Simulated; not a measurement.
```yaml
atoms:
  - { symbol: C, position_ang: [-0.7811, 0.3417, 1.7505] }
  - { symbol: Al, position_ang: [0.1498, -0.9900, -0.9329] }
  - { symbol: Br, position_ang: [2.0268, 0.5975, -1.3441] }
  - { symbol: O, position_ang: [-0.3565, -0.1091, 0.7098] }
```

Geometry: PBE0-D3(BJ)/def2-SVPD; the highest occupied orbital lies above zero, a sign that basis and functional describe the outermost electron poorly.

Method: isolated molecule in a Gaussian basis; Kohn-Sham density functional theory, functional PBE0.

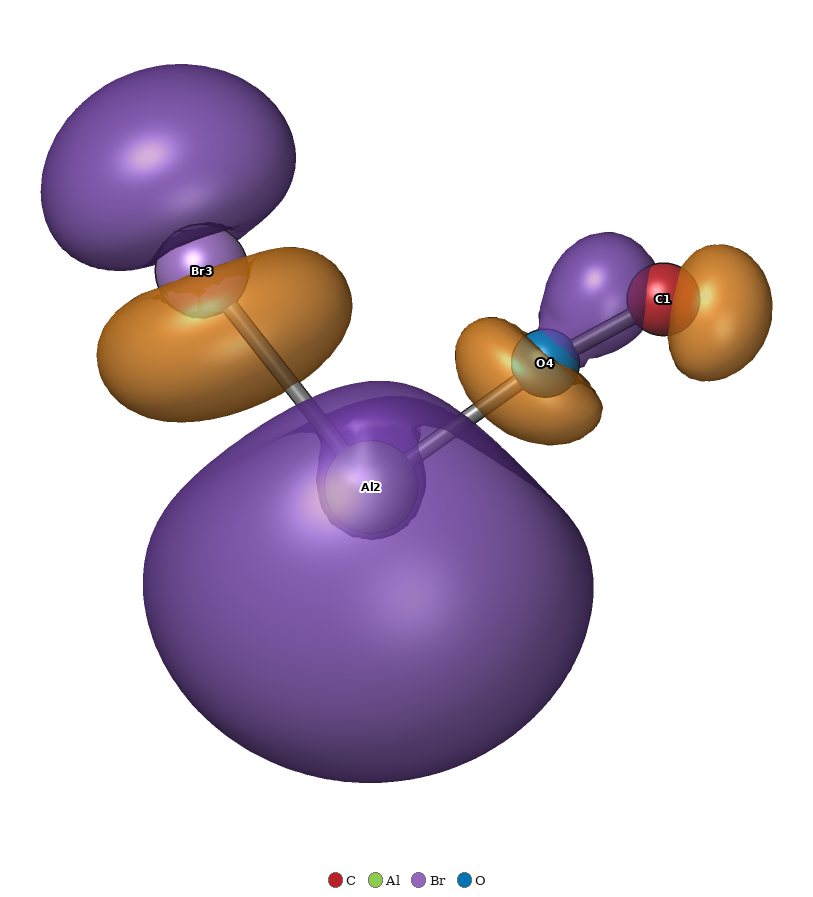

CAlBrO (charge −1, doublet). The HOMO (β) at ±0.06 Å⁻³ᐟ² (orange and purple are the two phases), seen across its widest extent.

> Describe this orbital and give its energy.

By Hirshfeld shares it lies mainly on Al2 (about 75 %) and Br3 (about 20 %); it is symmetric in the molecular plane (an in-plane orbital: σ, lone-pair or in-plane π type). Its energy is −1.47 eV.

The run behind this (4 atoms in its input) needed 17 s (wall time) on 2 threads of Arm Neoverse V2. Command: `dft run input.yaml --threads 2 --pin off --max-ram 4350MiB --events-out events.jsonl --progress --plain --runs-dir runs`. The host was shared, so the time is rough. The program was a development build.
